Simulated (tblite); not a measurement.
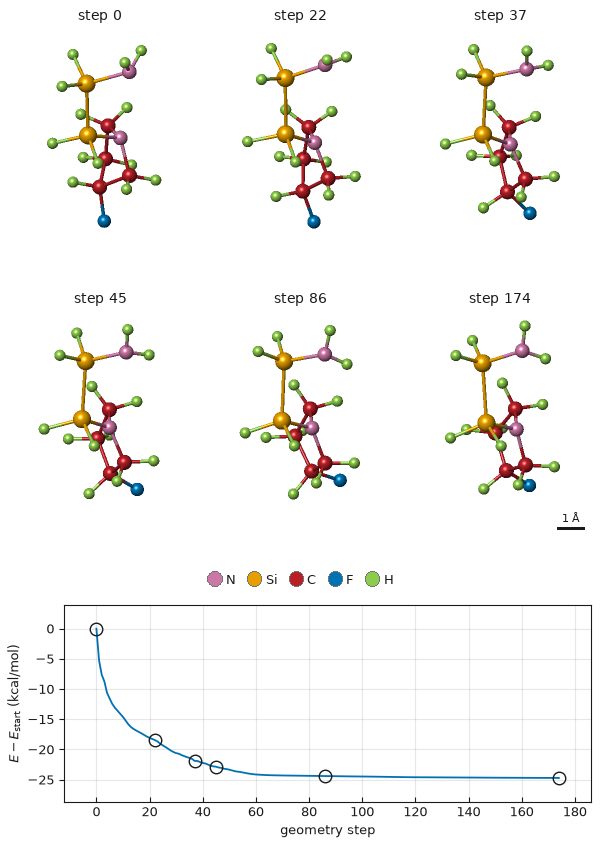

Frames of a relaxation of C4H13FN2Si2, marked on the history of the run. A ball-and-stick model, seen from a free direction.

These are results of GFN2-xTB geometry optimisation, gas phase in tblite, not measurements. 

Question: What happens along the run?

Answer: After 174 geometry steps the energy has fallen by 24.7 kcal/mol. The F atom moves most after the best rigid fit: 1.43 Å. Largest moves by element: F 1.43 Å, H 1.35 Å, C 0.58 Å, N 0.47 Å, Si 0.37 Å. Near-neighbour distances that change, for instance: N–Si 1.814 → 1.723 Å, Si–Si 2.205 → 2.294 Å, H–N 1.050 → 1.007 Å, N–Si 1.772 → 1.730 Å. Among the angles between lasting bonds that change: Si–N–C 106.4° → 120.6°, Si–N–H 108.1° → 119.7°, Si–Si–H 107.7° → 116.5°. Among other motions, torsion angles change about C–C by about 65°, C–C by about 65°, N–Si by about 50°. The run took 1.8 s on 1 thread of Arm Neoverse V1, on a shared host. From step 0 to 22: an H atom moves most (0.59 Å), energy −18.4 kcal/mol. From step 22 to 37: the F atom moves most (0.72 Å), energy −3.46 kcal/mol. From step 37 to 45: the F atom moves most (0.37 Å), energy −0.95 kcal/mol. From step 45 to 86: an H atom moves most (0.37 Å), energy −1.57 kcal/mol. From step 86 to 174: F and H atoms move most (0.42 Å), energy −0.29 kcal/mol.

```tsv
step	E − E(0), kcal/mol
0	0.00
1	-5.27
2	-7.63
3	-8.74
4	-10.63
5	-11.58
6	-12.48
7	-13.11
8	-13.61
9	-14.08
10	-14.61
19	-17.87
27	-19.89
36	-21.56
45	-22.85
53	-23.66
62	-24.20
70	-24.30
79	-24.36
88	-24.43
96	-24.45
105	-24.50
114	-24.57
122	-24.60
131	-24.61
139	-24.64
148	-24.66
157	-24.68
165	-24.70
174	-24.71
```
